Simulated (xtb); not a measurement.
# GFN-FF run of C3H9OSi (SMILES [CH2]O[SiH2]CC)

What is the energy change on altering one bond length of C3H9OSi at GFN-FF? 

The results are computed with xtb 6.7.1.

16 further runs of the same task are left out: 16 set aside as unsound or not needed.

### 1 The system as given

C3H9OSi has 14 atoms, charge 0, and is taken as a doublet. SMILES: `[CH2]O[SiH2]CC`. The shape is that of a GFN2-xTB optimisation. This is one conformer, not always the lowest.

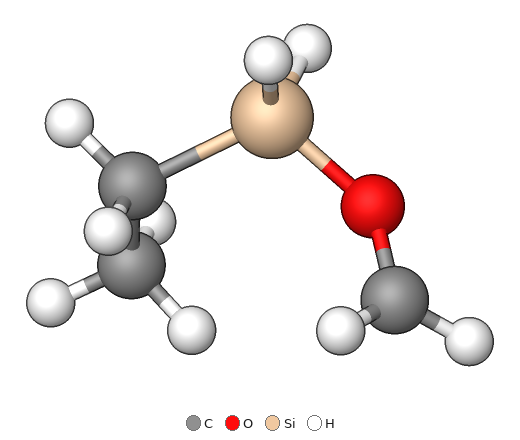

Viewed from a chosen angle; carbon grey, oxygen red, silicon light orange, hydrogen white.

### 2 Energy and gradient at GFN-FF

The input, input.xyz:

```xyz
14
start
C      0.29017     1.64744     1.69628
O     -0.39635     0.50811     1.60432
Si    -0.10809    -0.96179     0.95402
C      0.41252    -0.84149    -0.87968
C     -0.49933     0.06595    -1.70233
H     -0.20163     2.46767     2.17858
H      1.29162     1.72061     1.32126
H      0.97047    -1.64597     1.67980
H     -1.42723    -1.54356     1.15290
H      1.43727    -0.46801    -0.95305
H      0.42107    -1.83683    -1.32583
H     -0.16915     0.11322    -2.73934
H     -1.52279    -0.30245    -1.68761
H     -0.49855     1.07710    -1.29932
```

Run with:

```console
$ xtb input.xyz --chrg 0 -u 1 --grad --gff | tee xtb.out
```

Standard output:

```text
* xtb version 6.7.1
[...]
         ::                     SUMMARY                     ::
         :::::::::::::::::::::::::::::::::::::::::::::::::::::
         :: total energy              -1.895477424461 Eh    ::
         :: gradient norm              0.084989054615 Eh/a0 ::
         ::.................................................::
         :: bond energy               -1.949028799574 Eh    ::
         :: angle energy               0.022654424926 Eh    ::
         :: torsion energy            -0.000013918831 Eh    ::
         :: repulsion energy           0.092194312823 Eh    ::
         :: electrostat energy        -0.053930527263 Eh    ::
         :: dispersion energy         -0.006687125281 Eh    ::
         :: HB energy                 -0.000000000002 Eh    ::
         :: XB energy                  0.000000000000 Eh    ::
         :: bonded atm energy         -0.000665791259 Eh    ::
         :: external energy            0.000000000000 Eh    ::
         :: add. restraining           0.000000000000 Eh    ::
         :: total charge              -0.000000000000 e     ::
[...]
molecular dipole:
                 x           y           z       tot (Debye)
 q only:        0.290      -0.228      -0.543       1.669
           -------------------------------------------------
          | TOTAL ENERGY               -1.895477424461 Eh   |
          | GRADIENT NORM               0.084989054615 Eh/α |
           -------------------------------------------------
########################################################################
[WARNING] Runtime exception occurred
-1- gfnff_setup: Could not read topology file.
########################################################################
[...]
```

Standard error:

```text
normal termination of xtb
```

Wall time 0.013 s (1 thread of Arm Neoverse V2, shared host).

### 3 The distorted shape

The input, in.coord:

```
$coord angs
     0.4269310     1.5113410     1.8196620  C
    -0.2595890     0.3720110     1.7277020  O
     0.0286710    -1.0978890     1.0774020  Si
     0.5492810    -0.9775890    -0.7562980  C
    -0.4993300     0.0659500    -1.7023300  C
    -0.0648690     2.3315710     2.3019620  H
     1.4283810     1.5845110     1.4446420  H
     1.1072310    -1.7820690     1.8031820  H
    -1.2904690    -1.6796590     1.2762820  H
     1.5740310    -0.6041090    -0.8296680  H
     0.5578310    -1.9729290    -1.2024480  H
    -0.1691500     0.1132200    -2.7393400  H
    -1.5227900    -0.3024500    -1.6876100  H
    -0.4985500     1.0771000    -1.2993200  H
$end
```

Run with:

```console
$ xtb in.coord --gfnff --uhf 1 --grad | tee out.txt
```

Standard output:

```text
* xtb version 6.7.1
[...]
         ::                     SUMMARY                     ::
         :::::::::::::::::::::::::::::::::::::::::::::::::::::
         :: total energy              -1.875964882145 Eh    ::
         :: gradient norm              0.134993732587 Eh/a0 ::
         ::.................................................::
         :: bond energy               -1.920038185158 Eh    ::
         :: angle energy               0.022598863254 Eh    ::
         :: torsion energy            -0.000006696746 Eh    ::
         :: repulsion energy           0.082616220694 Eh    ::
         :: electrostat energy        -0.054029843352 Eh    ::
         :: dispersion energy         -0.006606976450 Eh    ::
         :: HB energy                 -0.000000000002 Eh    ::
         :: XB energy                  0.000000000000 Eh    ::
         :: bonded atm energy         -0.000498264384 Eh    ::
         :: external energy            0.000000000000 Eh    ::
         :: add. restraining           0.000000000000 Eh    ::
         :: total charge               0.000000000000 e     ::
[...]
molecular dipole:
                 x           y           z       tot (Debye)
 q only:        0.279      -0.219      -0.549       1.662
           -------------------------------------------------
          | TOTAL ENERGY               -1.875964882145 Eh   |
          | GRADIENT NORM               0.134993732587 Eh/α |
           -------------------------------------------------
########################################################################
[WARNING] Runtime exception occurred
-1- gfnff_setup: Could not read topology file.
########################################################################
[...]
```

Standard error:

```text
normal termination of xtb
```

Wall time 0.013 s (1 thread of Arm Neoverse V2, shared host).

### 4 Outcome

Level: GFN-FF.

| quantity | value |
| --- | --- |
| first shape: steric energy (arbitrary zero) | -1.89548 Eh |
| first shape: dipole moment (from atomic charges) | 1.67 D |
| first shape: dispersion energy | -17.56 kJ/mol |
| first shape: largest force on an atom | 3.134 eV/Å |
| distorted shape: steric energy (arbitrary zero) | -1.87596 Eh |
| distorted shape: dipole moment (from atomic charges) | 1.66 D |
| distorted shape: dispersion energy | -17.35 kJ/mol |
| distorted shape: largest force on an atom | 3.865 eV/Å |
| energy change with the C4–C5 bond stretched from 1.527 to 1.756 Å | 0.531 eV |

With the C4–C5 bond stretched from 1.527 to 1.756 Å the energy rises by 0.53 eV (51.2 kJ/mol). The first shape isn't relaxed at this level, so the change isn't measured from a minimum. The largest force (first shape) is 3.13 eV/Å: the shape isn't a stationary point for this species at this level.
